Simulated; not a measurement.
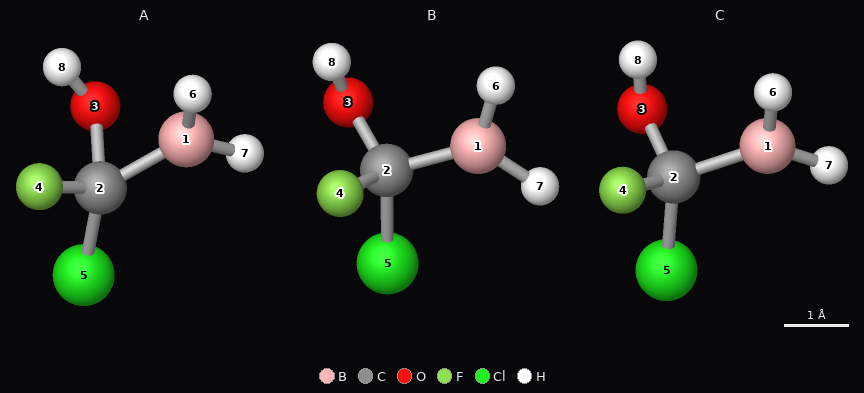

3 geometries from one relaxation of CH$_{3}$BClFO (coarse preliminary run), in shuffled order. The picture is a ball-and-stick view, seen at a tilt.

The start comes from a force field.

Level of theory: RKS PBE-D4/def2-SVP. Settings: force threshold 0.03 eV/Å; at most 200 steps.

Question: Order the frames from highest to lowest energy.

Answer: B, C, A. They are steps 0, 6, 18, at +7.50 kcal/mol, +2.15 kcal/mol relative to the last. The largest move after the best rigid fit is that of H7, 0.67 Å. By element the largest moves are H 0.67 Å, O 0.56 Å, Cl 0.33 Å, C 0.31 Å, F 0.24 Å, B 0.14 Å. Among the contacts that change: B1–O3 2.417 → 1.790 Å, C2–F4 1.436 → 1.353 Å, C2–O3 1.416 → 1.496 Å, C2–Cl5 1.796 → 1.762 Å. Among the angles between lasting bonds that change: B1–C2–O3 109.9° → 71.8°, B1–C2–Cl5 110.1° → 125.2°, B1–C2–F4 108.9° → 121.5°. Among other motions, groups turn about C2–O3 by about 25°. Over 17 accepted moves (18 points after the start) the energy falls by 7.50 kcal/mol. The largest force component goes from 1.7 to 0.0045 eV/Å. The line search rejected the trial step at point 8 of the run, counted from 0. Cost: 39 s on 2 threads of Arm Neoverse V1 (shared host).
